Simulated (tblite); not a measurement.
C₂H₆Si₂: molecular dynamics (part 1 of 2)

C₂H₆Si₂, SMILES [SiH3]C#C[SiH3], computed with GFN2-xTB Langevin dynamics, gas phase (tblite 0.8.0).

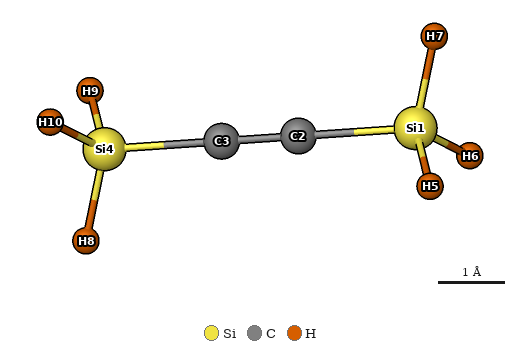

The input geometry (ball-and-stick view, seen at a tilt; atoms are numbered from 1 in the order of the input). Bond lengths as drawn: C–C 1.21 Å, C–Si 1.85 Å and H–Si 1.47 Å.

Input:
```
{"job": {"kind": "md", "xc": "GFN2-xTB", "basis": "xTB", "temperature": 200, "steps": 2000, "every": 50}, "charge": 0, "multiplicity": 1}
Si     2.423119    -0.391613     0.203680
C      0.598663    -0.096322     0.247275
C     -0.596944     0.096678     0.275522
Si    -2.421417     0.392588     0.317500
H      2.667312    -1.808214     0.488502
H      2.914649    -0.042982    -1.132082
H      3.050758     0.455860     1.221201
H     -3.047888    -0.449553    -0.705394
H     -2.664287     1.810813     0.038959
H     -2.915083     0.037399     1.651075
```

The first line tells a small driver script what to run in tblite; the rest is the geometry in Å.

Hardware: 1 CPU thread, shared host.

Command:
```bash
OMP_NUM_THREADS=1 python <driver script> task.json out
```

Log:
```
t/fs     T/K      E/eV
    0.0   169.5   -291.88911
   25.0    61.8   -291.73571
   50.0    89.4   -291.74376
   75.0   149.0   -291.77249
  100.0   113.7   -291.69319
  125.0   137.5   -291.77176
  150.0   114.5   -291.73042
  175.0   105.8   -291.72734
  200.0   160.3   -291.74704
  225.0   219.6   -291.72050
  250.0   168.4   -291.72433
  275.0   219.4   -291.68180
  300.0   178.5   -291.62384
  325.0   229.4   -291.72822
  350.0   152.5   -291.72189
  375.0   173.9   -291.70965
  400.0   161.0   -291.72704
  425.0   127.8   -291.66188
  450.0    91.2   -291.69810
  475.0   150.8   -291.75546
  500.0   192.8   -291.77287
  525.0   204.2   -291.71619
  550.0   146.2   -291.59496
  575.0   244.7   -291.72694
  600.0   182.2   -291.65454
  625.0   222.3   -291.64756
  650.0   227.2   -291.70458
  675.0   222.2   -291.65624
  700.0   183.7   -291.63828
  725.0   234.0   -291.71488
  750.0   168.7   -291.69995
  775.0   187.1   -291.75456
  800.0   141.9   -291.72132
  825.0   182.3   -291.67602
  850.0   229.5   -291.78245
  875.0   185.1   -291.73438
  900.0   155.1   -291.70346
  925.0   206.6   -291.72907
  950.0   179.9   -291.79297
  975.0   127.8   -291.69990
 1000.0   166.7   -291.70397
```

Trajectory as extended XYZ (Å, eV, eV/Å), 41 frames, from step=0 to step=40:
```
10
Properties=species:S:1:pos:R:3:forces:R:3 step=0 time_fs=0.0 energy=-291.88911 temperature=169.5
Si    2.4231   -0.3916    0.2037   -0.0030   0.0005  -0.0003
C     0.5987   -0.0963    0.2473   -0.0047  -0.0001  -0.0005
C    -0.5969    0.0967    0.2755    0.0028   0.0006  -0.0007
Si   -2.4214    0.3926    0.3175    0.0022  -0.0017   0.0033
H     2.6673   -1.8082    0.4885    0.0005  -0.0027   0.0023
H     2.9146   -0.0430   -1.1321    0.0006   0.0017  -0.0041
H     3.0508    0.4559    1.2212    0.0017   0.0008   0.0029
H    -3.0479   -0.4496   -0.7054   -0.0003   0.0008  -0.0005
H    -2.6643    1.8108    0.0390   -0.0004   0.0001  -0.0011
H    -2.9151    0.0374    1.6511    0.0006   0.0001  -0.0012
10
Properties=species:S:1:pos:R:3:forces:R:3 step=1 time_fs=25.0 energy=-291.73571 temperature=61.8
Si    2.4074   -0.4157    0.1965    0.1398   0.8584   1.1903
C     0.5744   -0.1269    0.1811    0.0283   0.1907   0.2076
C    -0.5988    0.1659    0.2895   -0.2771  -0.1949   0.1261
Si   -2.4622    0.3641    0.3203    0.8747   0.4250  -0.4118
H     2.6393   -1.8201    0.4369    0.0566  -0.4089   0.0292
H     2.9668    0.0384   -1.0488    0.1724   0.1225  -0.4640
H     3.0788    0.3946    1.3503   -0.5954  -0.5875  -0.8490
H    -2.8604   -0.5902   -0.6982   -0.2904  -0.1547  -0.1357
H    -2.6946    1.7617   -0.0658   -0.0649  -0.0346  -0.0795
H    -3.1092    0.1666    1.5946   -0.0440  -0.2160   0.3868
10
Properties=species:S:1:pos:R:3:forces:R:3 step=2 time_fs=50.0 energy=-291.74376 temperature=89.4
Si    2.3577   -0.4536    0.2148   -0.5412  -1.1310  -1.2377
C     0.5477   -0.0906    0.2171    0.1871  -0.0810   0.0334
C    -0.6369    0.1450    0.2699   -0.0867  -0.0671  -0.3032
Si   -2.4643    0.3396    0.3005   -0.4314   0.4521   0.2990
H     2.5729   -1.9177    0.3598   -0.0971   0.3372   0.0168
H     2.8879   -0.0325   -1.0832    0.0286   0.0335  -0.0547
H     2.9358    0.2686    1.2580    0.7326   0.8289   1.2708
H    -3.2508   -0.5535   -0.5300    0.0750  -0.3879  -0.2166
H    -2.8943    1.6789   -0.1804    0.2693  -0.1719   0.2966
H    -2.7543    0.0248    1.7126   -0.1361   0.1871  -0.1043
10
Properties=species:S:1:pos:R:3:forces:R:3 step=3 time_fs=75.0 energy=-291.77249 temperature=149.0
Si    2.2883   -0.4804    0.2080   -0.1034   0.1106   0.6807
C     0.4810   -0.0534    0.1815    0.1206  -0.1703  -0.0971
C    -0.7168    0.1259    0.1340    0.1962   0.1195   0.2445
Si   -2.5427    0.3615    0.2921    0.2773   0.0847  -0.1926
H     2.3785   -1.9654    0.4187    0.0715   0.6477  -0.1042
H     2.8892    0.0029   -1.0307    0.0690  -0.1210  -0.1234
H     2.8646    0.3348    1.3431   -0.1855  -0.5016  -0.4445
H    -3.0142   -0.7158   -0.5860   -0.3050   0.1900  -0.0001
H    -2.8763    1.7616   -0.0148   -0.0415  -0.1862  -0.2172
H    -2.9237    0.1682    1.6800   -0.0993  -0.1734   0.2539
10
Properties=species:S:1:pos:R:3:forces:R:3 step=4 time_fs=100.0 energy=-291.69319 temperature=113.7
Si    2.2565   -0.4717    0.1867    0.3982   1.0329   0.6543
C     0.4503   -0.0523    0.0968   -1.3074   0.2847   0.2276
C    -0.7588    0.1637    0.1355    2.1878  -0.4586   0.0120
Si   -2.5672    0.3266    0.2869   -0.9120   0.1223  -0.2694
H     2.3712   -1.8877    0.1722   -0.0235  -1.0259   0.0801
H     2.9487   -0.0037   -1.0170   -0.0434   0.2219   0.0479
H     2.9445    0.0345    1.4781   -0.6207  -0.2113  -0.9456
H    -3.2673   -0.5784   -0.6227    0.0829  -0.3312  -0.0578
H    -2.9724    1.6265   -0.2601    0.1011   0.1910   0.2954
H    -3.0132    0.0134    1.6512    0.1369   0.1741  -0.0446
10
Properties=species:S:1:pos:R:3:forces:R:3 step=5 time_fs=125.0 energy=-291.77176 temperature=137.5
Si    2.2374   -0.4740    0.1323   -0.4826  -0.7412  -1.0175
C     0.4434    0.0082    0.1003    0.2887  -0.3081  -0.0090
C    -0.7563    0.1498    0.1775    0.0570   0.0052  -0.2552
Si   -2.5929    0.2736    0.2555    0.1487   0.6441   0.5219
H     2.3720   -1.9725    0.0931   -0.1170   0.6055  -0.0025
H     2.9258    0.1139   -1.0253   -0.0616  -0.0364   0.0394
H     2.7391    0.0410    1.3462    0.5214   0.4075   1.0369
H    -3.1735   -0.8012   -0.5104   -0.1997  -0.2113  -0.2733
H    -3.0388    1.6368   -0.0883    0.0430  -0.2176  -0.1977
H    -2.8382    0.1402    1.6897   -0.1981  -0.1478   0.1571
10
Properties=species:S:1:pos:R:3:forces:R:3 step=6 time_fs=150.0 energy=-291.73042 temperature=114.5
Si    2.2267   -0.4522    0.0925    0.4017  -0.5077   0.7286
C     0.4526   -0.0141    0.1801    1.6444  -0.1796  -0.0936
C    -0.7296    0.1288    0.1323   -2.5701   0.3820   0.3831
Si   -2.5867    0.2568    0.3011    0.5690  -0.8270  -1.2843
H     2.2073   -1.9430   -0.0626    0.1842   0.5237   0.0731
H     2.8938    0.2200   -0.9978    0.1387   0.1228  -0.3512
H     2.8433    0.0167    1.3761   -0.1670  -0.2743  -0.4085
H    -3.0221   -0.8884   -0.5735    0.0070   0.3698   0.4049
H    -3.0202    1.4800   -0.3284   -0.1170   0.4511  -0.1091
H    -3.1055    0.1311    1.6273   -0.0907  -0.0608   0.6570
10
Properties=species:S:1:pos:R:3:forces:R:3 step=7 time_fs=175.0 energy=-291.72734 temperature=105.8
Si    2.2508   -0.4566    0.0971    0.2690   0.6851   0.7792
C     0.4512   -0.0566    0.2806    0.0818  -0.1793  -0.1468
C    -0.7455    0.1283    0.2082    0.9131  -0.2540  -0.1308
Si   -2.5589    0.2060    0.2633   -1.0181   0.5277   0.0633
H     2.5191   -1.8224   -0.2144   -0.1179  -0.8780  -0.3312
H     2.7125    0.3781   -1.0075    0.1177   0.1450   0.0070
H     3.0100   -0.2971    1.3847   -0.3815   0.2562  -0.4466
H    -3.2506   -0.8855   -0.4424    0.2108   0.0394   0.0811
H    -3.0319    1.4960   -0.3061    0.1493  -0.2860   0.1025
H    -2.7963    0.1819    1.7104   -0.2242  -0.0561   0.0221
10
Properties=species:S:1:pos:R:3:forces:R:3 step=8 time_fs=200.0 energy=-291.74704 temperature=160.3
Si    2.2933   -0.4591    0.1050   -0.7263  -0.1116  -0.6766
C     0.4837   -0.0856    0.3332   -1.5525   0.0040  -0.1350
C    -0.7424    0.0079    0.3490    1.5464   0.0449  -0.0538
Si   -2.5878    0.1810    0.2621    0.1070   0.5656   0.5598
H     2.2688   -1.8974   -0.3179    0.2617   0.5430   0.2276
H     2.8120    0.4482   -0.9451   -0.0699  -0.2648   0.0855
H     2.9321   -0.0915    1.3385    0.3470  -0.1103   0.4945
H    -3.0189   -0.9262   -0.5557   -0.2119  -0.2000  -0.4451
H    -2.9596    1.5586   -0.2016    0.1639  -0.5987   0.0749
H    -3.1750   -0.0502    1.6012    0.1345   0.1278  -0.1318
10
Properties=species:S:1:pos:R:3:forces:R:3 step=9 time_fs=225.0 energy=-291.72050 temperature=219.6
Si    2.3194   -0.3805    0.1016    0.1656  -0.7172   0.3373
C     0.4964   -0.1337    0.3290   -0.8526  -0.0659   0.3638
C    -0.7032   -0.0915    0.5720    0.7449   0.0477  -0.6153
Si   -2.5301    0.1189    0.2683    0.2847  -0.8416  -0.2331
H     2.5467   -1.8121   -0.2799   -0.1482   0.4549   0.0571
H     2.8423    0.4839   -0.9448   -0.0260   0.1683  -0.0916
H     3.0390   -0.1837    1.3817   -0.1931   0.1003  -0.2119
H    -2.8932   -0.7595   -0.8888    0.0824   0.0220   0.5238
H    -2.6869    1.4265   -0.2874   -0.1270   0.8514  -0.0613
H    -3.3200   -0.1190    1.4779    0.0692  -0.0199  -0.0687
10
Properties=species:S:1:pos:R:3:forces:R:3 step=10 time_fs=250.0 energy=-291.72433 temperature=168.4
Si    2.3216   -0.2724    0.1212    0.4759   1.2030   0.5021
C     0.5184   -0.1940    0.4002    0.9206  -0.0934  -0.0819
C    -0.6641   -0.1361    0.5936   -0.5146   0.0901  -0.0286
Si   -2.4397    0.0353    0.2788   -1.2397   0.4070  -0.0249
H     2.7021   -1.5478   -0.3514    0.2699  -1.0883  -0.3631
H     2.6525    0.7388   -0.9096   -0.0367  -0.1117   0.2297
H     2.9626    0.0120    1.4308   -0.0614  -0.0137  -0.3196
H    -2.8014   -0.9503   -0.7441    0.0277   0.0840  -0.1269
H    -2.7574    1.4442   -0.1103    0.1689  -0.4793   0.0374
H    -3.2204   -0.2911    1.4691   -0.0106   0.0022   0.1757
10
Properties=species:S:1:pos:R:3:forces:R:3 step=11 time_fs=275.0 energy=-291.68180 temperature=219.4
Si    2.4337   -0.1682    0.1752   -0.3138  -0.2153  -0.0185
C     0.5906   -0.2453    0.4578   -2.2158   0.6389  -0.0870
C    -0.6372   -0.0638    0.4476    2.4240  -0.6426  -0.0697
Si   -2.4883   -0.0810    0.2912    0.2397   0.9388  -0.2332
H     2.8036   -1.5614   -0.2444   -0.0104   0.6255   0.1313
H     2.5714    0.8943   -0.8393    0.0829  -0.2557  -0.0669
H     3.2059    0.3135    1.3356   -0.1548  -0.2347  -0.0228
H    -2.8602   -1.1788   -0.6085   -0.0547   0.0497   0.0864
H    -2.8273    1.2796   -0.3587    0.0978  -0.9591   0.5169
H    -2.9982   -0.2446    1.6643   -0.0951   0.0544  -0.2365
10
Properties=species:S:1:pos:R:3:forces:R:3 step=12 time_fs=300.0 energy=-291.62384 temperature=178.5
Si    2.4654   -0.1656    0.2046   -0.3768  -0.9425   0.4821
C     0.6076   -0.2363    0.4661   -0.0192   0.2387  -0.5642
C    -0.5887   -0.0903    0.2809   -0.3871  -0.2528   0.1411
Si   -2.4878   -0.1196    0.3180    1.5643  -1.8083   0.2461
H     3.0994   -1.5027   -0.0042   -0.3410   0.2458   0.1256
H     2.6612    0.5219   -1.0429    0.1041   0.4883  -0.3473
H     3.0677    0.3763    1.4205    0.0041   0.2062  -0.0445
H    -3.0453   -1.3276   -0.3571    0.2978   0.2806   0.1064
H    -3.0818    0.9986   -0.2568   -0.5887   1.5000  -0.6973
H    -2.7238   -0.2556    1.7314   -0.2575   0.0440   0.5520
10
Properties=species:S:1:pos:R:3:forces:R:3 step=13 time_fs=325.0 energy=-291.72822 temperature=229.4
Si    2.4144   -0.2095    0.2341    0.1144   0.7083  -0.9132
C     0.5799   -0.1263    0.2951    2.6342   0.0664  -0.0023
C    -0.5985   -0.2282    0.2117   -2.0723  -0.1019   0.0685
Si   -2.4053   -0.1881    0.3844   -0.8931   0.1315   0.0460
H     2.7435   -1.6080    0.3372    0.2582  -0.3810   0.0868
H     2.8799    0.4135   -1.0519   -0.1812  -0.3844   0.3495
H     2.9117    0.6853    1.2489    0.2226   0.0931   0.5090
H    -2.9177   -1.4187   -0.2197   -0.0934   0.0378  -0.0396
H    -2.8598    1.0577   -0.2324   -0.0845  -0.0088  -0.2403
H    -2.8347   -0.0681    1.7786    0.0951  -0.1610   0.1356
10
Properties=species:S:1:pos:R:3:forces:R:3 step=14 time_fs=350.0 energy=-291.72189 temperature=152.5
Si    2.4302   -0.2285    0.2222   -0.6062   0.1254   0.0346
C     0.5658   -0.0515    0.1111   -1.1013  -0.5293   0.3764
C    -0.6434   -0.2457    0.2322    1.8957   0.4869  -0.1905
Si   -2.4694   -0.2602    0.4487   -0.2255   0.3030  -0.2564
H     2.6186   -1.5999    0.6932    0.1119  -0.1511  -0.0983
H     2.9725   -0.0130   -1.1338    0.0141   0.0510   0.3130
H     2.9428    0.6331    1.3129   -0.0691   0.0227  -0.3857
H    -3.0159   -1.5368    0.0302   -0.0648  -0.3719  -0.0222
H    -3.0120    0.7175   -0.5457    0.1075  -0.1043   0.5460
H    -2.7146   -0.0876    1.8974   -0.0623   0.1676  -0.3170
10
Properties=species:S:1:pos:R:3:forces:R:3 step=15 time_fs=375.0 energy=-291.70965 temperature=173.9
Si    2.4045   -0.2462    0.2174    0.1632   0.0523   0.1185
C     0.5621   -0.1514    0.0287    1.5502  -0.0954   0.0501
C    -0.6172   -0.1834    0.2394   -2.7509  -0.3103   0.0948
Si   -2.5176   -0.3236    0.4651    0.9733   0.1296   0.0777
H     2.7469   -1.5697    0.7885   -0.1365   0.2750   0.0879
H     3.1330   -0.2029   -1.0491   -0.0949   0.1321  -0.1645
H     2.7978    0.9146    1.0586   -0.0628  -0.3479  -0.1422
H    -3.0078   -1.7403    0.4145    0.2985   0.5843  -0.0295
H    -3.2052    0.5427   -0.5128    0.1404  -0.2299   0.0398
H    -2.6985    0.2768    1.8041   -0.0805  -0.1899  -0.1326
10
Properties=species:S:1:pos:R:3:forces:R:3 step=16 time_fs=400.0 energy=-291.72704 temperature=161.0
Si    2.3679   -0.2321    0.1994   -0.0044   0.4650   0.7824
C     0.5021   -0.2614    0.1179    0.7840   0.1247   0.0940
C    -0.7039   -0.1764    0.1587    0.4662   0.0348   0.1493
Si   -2.5002   -0.3112    0.4438   -0.5572   0.6131   0.3879
H     2.8226   -1.2673    1.1869   -0.2116   0.2410  -0.5840
H     2.9127   -0.2326   -1.1461    0.0504  -0.3309  -0.2248
H     2.8641    1.0721    0.7610   -0.3410  -0.3852  -0.1039
H    -2.6951   -1.7207    0.6131   -0.2543  -0.6901   0.0738
H    -3.1609    0.2205   -0.7326   -0.1984   0.0862  -0.2248
H    -2.9852    0.4090    1.6578    0.2663  -0.1586  -0.3499
10
Properties=species:S:1:pos:R:3:forces:R:3 step=17 time_fs=425.0 energy=-291.66188 temperature=127.8
Si    2.4052   -0.2295    0.2246   -0.9845  -0.7018  -0.3146
C     0.5359   -0.3319    0.1483   -1.7700   0.4691   0.0944
C    -0.6883   -0.1650    0.2019    3.0615  -0.6006  -0.0932
Si   -2.4802   -0.3228    0.4355   -0.8658   0.2345  -0.7511
H     2.8184   -1.3206    1.1034    0.1145   0.0949   0.3198
H     2.9264   -0.6733   -1.0792    0.0371   0.4349   0.0077
H     2.5273    1.1202    0.7376    0.4634   0.2091  -0.0177
H    -2.8566   -1.6554    0.8506   -0.0214  -0.3635   0.2025
H    -3.1171   -0.0872   -0.8934    0.1171   0.0326   0.3605
H    -2.8678    0.6748    1.4142   -0.1519   0.1908   0.1917
10
Properties=species:S:1:pos:R:3:forces:R:3 step=18 time_fs=450.0 energy=-291.69810 temperature=91.2
Si    2.4499   -0.2639    0.2379    0.2321   1.0163  -0.4180
C     0.5927   -0.2896    0.1664   -0.0796  -0.0045   0.3250
C    -0.6138   -0.3161    0.3126   -0.4069   0.1147  -0.0907
Si   -2.4987   -0.2940    0.3874    0.2219  -0.1702  -0.3913
H     2.9609   -1.2843    1.1169    0.0215  -0.4672   0.1523
H     3.0077   -0.2400   -1.1236   -0.1864  -0.3959  -0.0339
H     3.0410    1.0187    0.7205   -0.4391  -0.1800   0.1545
H    -2.9184   -1.6209    0.9712    0.1609   0.6453  -0.3279
H    -2.9982   -0.0263   -1.0134    0.2492  -0.3235   0.5863
H    -3.0235    0.8418    1.1747    0.2263  -0.2350   0.0437
10
Properties=species:S:1:pos:R:3:forces:R:3 step=19 time_fs=475.0 energy=-291.75546 temperature=150.8
Si    2.4417   -0.2183    0.2136   -0.4419  -0.7628   0.8651
C     0.5834   -0.2833    0.3384    2.1320   0.1743  -0.1743
C    -0.6043   -0.4065    0.3290   -1.7552   0.0327  -0.0372
Si   -2.4505   -0.3125    0.3133    0.4958   0.0800   0.6336
H     2.8607   -1.5061    0.8853   -0.0005   0.5975  -0.2886
H     2.7916   -0.2674   -1.1927    0.1547   0.1539  -0.2047
H     2.8788    0.9486    0.9974    0.0682  -0.1017  -0.2296
H    -2.9421   -1.5362    0.8998   -0.2406  -0.3931   0.2163
H    -2.8448   -0.2747   -1.0670   -0.2684   0.2445  -0.5049
H    -2.7610    0.8164    1.2082   -0.1442  -0.0254  -0.2758
10
Properties=species:S:1:pos:R:3:forces:R:3 step=20 time_fs=500.0 energy=-291.77287 temperature=192.8
Si    2.4509   -0.1968    0.2440    0.5071  -0.2260  -0.2230
C     0.6411   -0.2931    0.4298   -1.7495  -0.2564  -0.0957
C    -0.5718   -0.4186    0.3302    1.0944   0.0898   0.2614
Si   -2.4132   -0.3797    0.2938   -0.4135  -0.4787   0.1890
H     3.0695   -1.4895    0.5233    0.0036  -0.1219   0.1456
H     2.6380    0.0670   -1.1752    0.1260   0.1686  -0.2250
H     3.0095    0.8352    1.0918    0.0774   0.2342   0.1793
H    -3.1311   -1.5197    0.9412    0.4540   0.2846  -0.1563
H    -2.8639   -0.2783   -1.0775   -0.0080  -0.1108  -0.4482
H    -2.8180    0.8530    0.9231   -0.0916   0.4164   0.3729
```

Timing: the tblite run behind this (10 atoms in its input) took 6.5 s of wall time on one thread of Intel Xeon Platinum 8488C, with a peak memory of 0.18 GiB. The machine was shared with other jobs.
